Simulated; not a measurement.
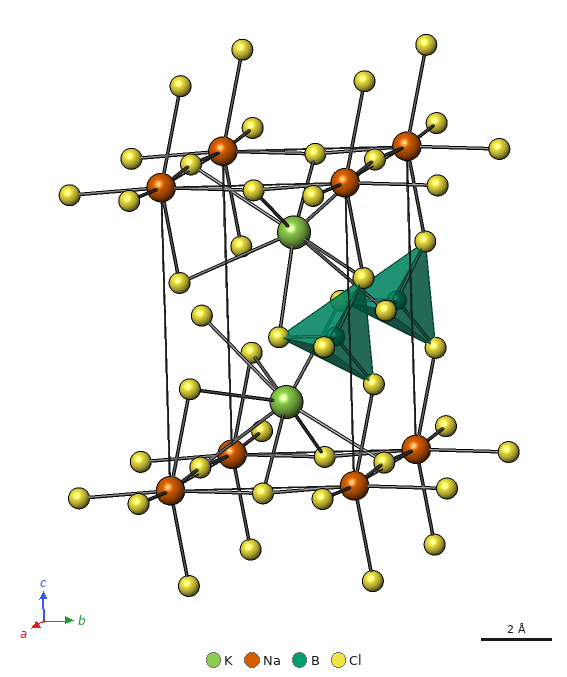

Polyhedral representation of a periodic structure, projected slightly off an axis. One unit cell is framed, with atoms on its boundary repeated. A few atoms beyond the faces are included.

K₂NaBCl₆, a = 5.595 Å, b = 5.595 Å, c = 9.034 Å, α = 84.69°, β = 84.63°, γ = 89.09°. Starting structure: a structure type filled with these elements by a generator (whether the compound takes this form wasn't checked). Earlier steps of the study, as a rule a relaxation of our own, may have changed the cell and positions, so they can lie some per cent off the listed ones. It went into a calculation with the program.

This one geometry was computed with an electronic-structure code (DFT, plane waves, PAW) at three levels of theory: r2SCAN, PBE and PBEsol.

**How does the band gap change with the level of theory?**

PBEsol: a gap of 4.75 eV, indirect; PBE: a gap of 4.85 eV, indirect; r2SCAN: a gap of 5.53 eV, indirect.

**Collect the results in a table.**

| level | cutoff (eV) | k-mesh of the run's cell | gap (eV) | pressure (GPa) |
| --- | --- | --- | --- | --- |
| r2SCAN | 500 | 4×4×4 | 5.53 | -0.9 |
| PBE | 420 | 4×4×4 | 4.85 | 0.0 |
| PBEsol | 420 | 4×4×4 | 4.75 | -1.1 |

Gaps are taken on the k-mesh, the band path or extra points of each run.

Wall times with 10 atoms in the input: PBE single point, 87 s; PBEsol single point, 94 s; r2SCAN single point, 2.7 min. They ran on 4 threads of Arm Neoverse V2. Launch command: `dft run input.yaml --threads 4 --pin off --max-ram 8192MiB --backend cpu --events-out ev --progress --plain --runs-dir out`. This isn't a like-for-like benchmark. The hosts were shared, so the times are rough. The program was a development build.
